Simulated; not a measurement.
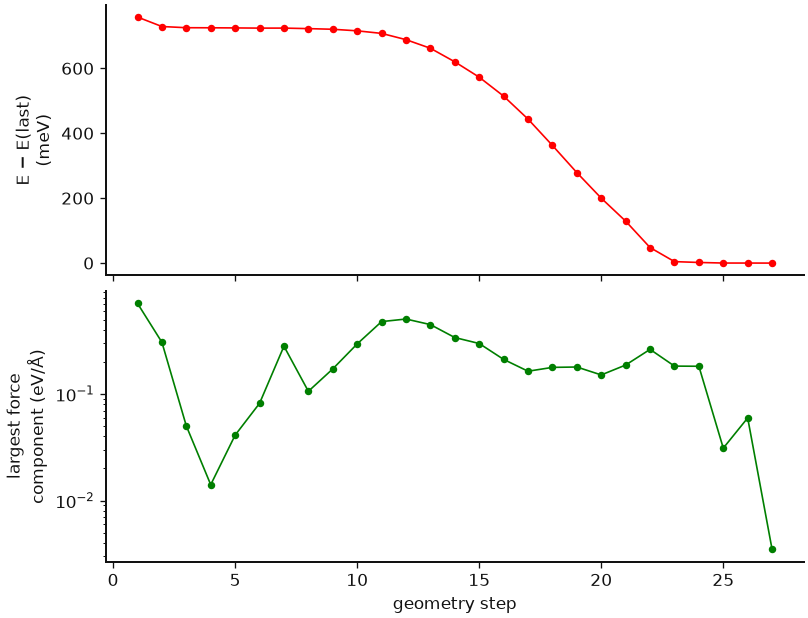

History of a geometry optimisation.

System: CH5KN (charge +1).
Method: RKS PBE0-D4/def2-TZVP.

Question: How did the optimisation end?

Answer: The optimisation met its thresholds at geometry 27, counting the start as the first. The energy fell by about 760 meV from the first step to the last. The largest force on an atom goes from about 0.71 eV/Å at the start to 3 × 10⁻³ eV/Å at the end.

Question: By which step was nine tenths of the energy gained?

Answer: By step 22 of 27.

Cost: the PBE0-D4/def2-TZVP relaxation behind this (8 atoms in its input) took 46 s on 2 threads of Intel Xeon Platinum 8488C. The host was shared, so the time is rough. The program was a development build.
